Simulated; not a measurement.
U⁸⁸⁺ (Z = 92, 4 electrons) in the configuration [He] 2s2. Computed with the in-house radial solver: scalar-relativistic Kohn-Sham, r2SCAN, spin-polarised, spherical densities, finite nucleus.

```
Z 92
configuration [He] 2s2
relativity scalar-relativistic
functional r2scan,r2scan
spin polarised
nucleus finite rms 5.8571 fm
c 137.035999084
```

Wanted: the number of electrons inside radius r (solid) and the radial density 4πr²ρ (dashed).

The count levels off at 4 electrons. Half of them lie within 0.0270 bohr, 90 % within 0.0735 bohr and 99 % within 0.112 bohr. The radial density has a minimum at 0.0294 bohr, where the count stands at 2.1; this parts the shells that the density resolves.

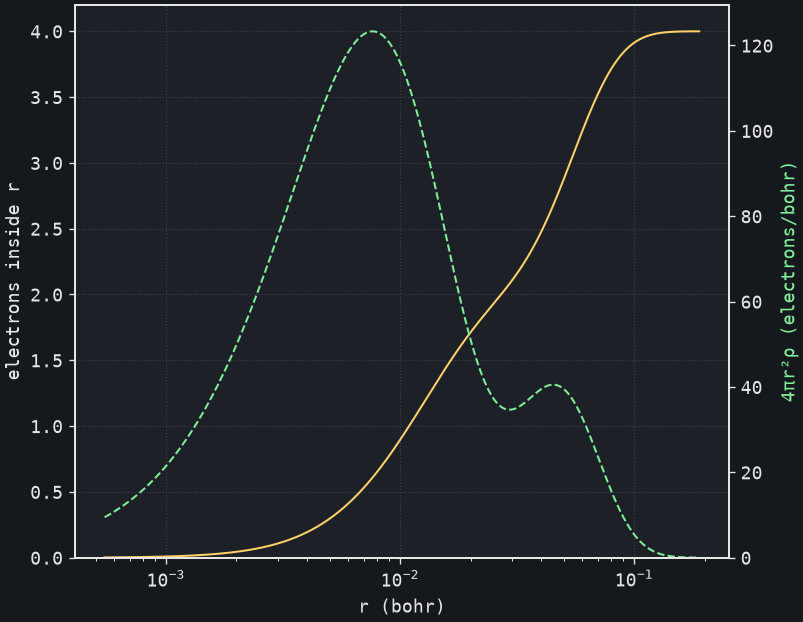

Cost: the run behind this took 0.07 s on one thread (processor not recorded).
